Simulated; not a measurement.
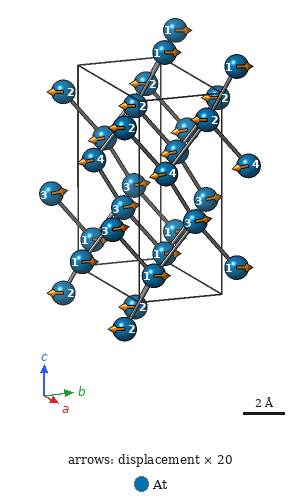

This is a relaxation of solid At (built on the solid type). The starting structure is drawn; orange arrows show the displacements (the part carried along by the change of the cell is left out), magnified 20 times.

The picture is a ball-and-stick view of the conventional cell (2 times the calculation's cell), seen slightly off an axis. Lengths and directions refer to the drawn axes.

The calculation used DFT LDA, scalar-relativistic, plane waves, PAW.

The input:
```yaml
crystal:
  lattice:
    - [3.9944169841, -2.2034906558, 0.0]
    - [3.9944169841, 2.2034906558, 0.0]
    - [0.0, 0.0, 10.2318048553]
  atoms:
    - { symbol: At, position: [0.8215809555, 0.1784190445, 0.125331271] }
    - { symbol: At, position: [0.1784190445, 0.8215809555, 0.874668729] }
    - { symbol: At, position: [0.3215809555, 0.6784190445, 0.374668729] }
    - { symbol: At, position: [0.6784190445, 0.3215809555, 0.625331271] }
basis:
  ecutwfc: 600
  ecutrho_ratio: 5
kpoints:
  mp_grid: { grid: [12, 12, 4] }
hamiltonian:
  xc: lda
scf:
  occupations: { method: gaussian, width: 0.05 }
output:
  forces: true
  stress: true
  eigenvalues: true
relax:
  f_tol: 0.01
  max_steps: 40
  cell: { stress_tol: 0.1, fix: [volume] }
```

Q: What did the optimiser do to the structure, and how much energy did it gain?

A: After 2 accepted moves (3 points after the start) the energy has fallen by 2.8 meV per atom. Largest force component: 0.063 eV/Å at the start, 0.009 eV/Å at the end. Pressure: −0.85 GPa at the start and −0.94 GPa at the end. The SCF was repeated once at an unchanged geometry on a basis and grid sized afresh for the cell, which shifted the energy by 0.1 meV per atom at most. The largest moves relative to the cell, 0.046 Å, are those of At1, At2, At3 and At4. At3 goes along +b. The drawn cell changes at constant volume: a 7.989 → 7.993 Å (+0.1 %), b 4.407 → 4.483 Å (+1.7 %), c 10.232 → 10.052 Å (−1.8 %). Among the contacts that change: At1–At2 3.008 → 3.028 Å. Among the angles between lasting bonds that change: At2–At1–At3 107.7° → 104.3°. The space group stays Cmce (No. 64). The run took of the order of 5 core-minutes on a shared host.

Limits of the set-up: the cutoff lies below the recommended one.
